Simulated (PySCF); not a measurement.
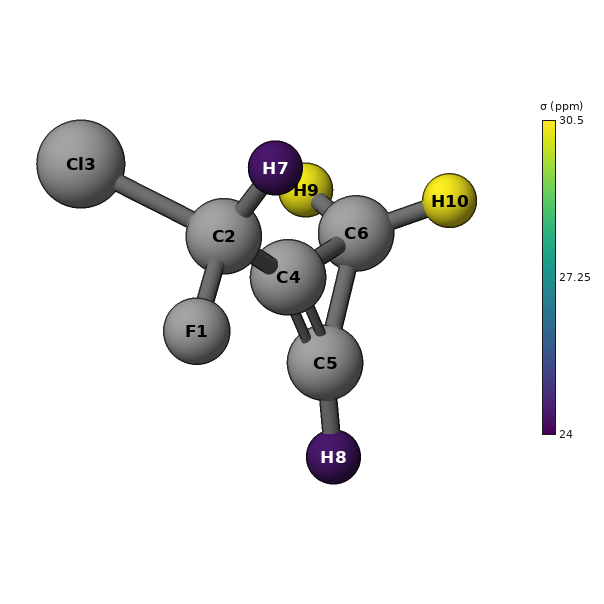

Atoms are coloured by their isotropic NMR shieldings (H only, the others grey). Computed geometry: GFN2-xTB optimisation. No frequency run is at hand to confirm it as a minimum. Properties computed with GIAO PBE0/pcSseg-1 NMR shielding, non-relativistic, gas phase (PySCF 2.14.0).

Give the isotropic NMR shieldings of the H atoms atom by atom.

| atom | σ (ppm) |
| --- | --- |
| H7 | 24.39 |
| H8 | 24.41 |
| H9 | 30.35 |
| H10 | 30.39 |

Time and hardware: the PBE0/pcSseg-1 NMR shielding run behind this (10 atoms in its input) needed 9.9 s on one thread of Intel Xeon Platinum 8488C, with a peak memory of 0.63 GiB. The host was shared with other jobs.
